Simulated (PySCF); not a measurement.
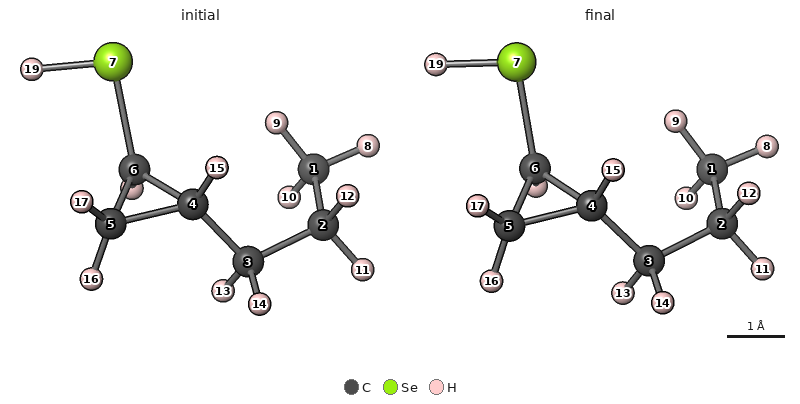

The structure of C₆H₁₂Se before (left) and after (right) a relaxation, at one scale.

A ball-and-stick model, seen at a tilt.

The start comes from GFN2-xTB.

Method: PBE0-D3(BJ)/def2-SVP geometry optimisation, gas phase in PySCF. 

**Summarise the run.**

The atom that moves furthest after the best rigid fit is an H atom (0.17 Å). Largest moves by element: H 0.17 Å, Se 0.13 Å, C 0.06 Å. Some distances before and after: H–Se 1.447 → 1.473 Å, C–Se 1.947 → 1.922 Å, C–H 1.093 → 1.105 Å. Among the angles between lasting bonds that change: C–C–C 112.6° → 114.6°. The energy falls by 0.063 eV in 6 geometry steps. Largest force component: 0.57 eV/Å at the start, 0.016 eV/Å at the end.

Cost: the PBE0-D3(BJ)/def2-SVP geometry optimisation behind this (19 atoms in its input) took 1.9 min of wall time on one thread (processor not recorded).
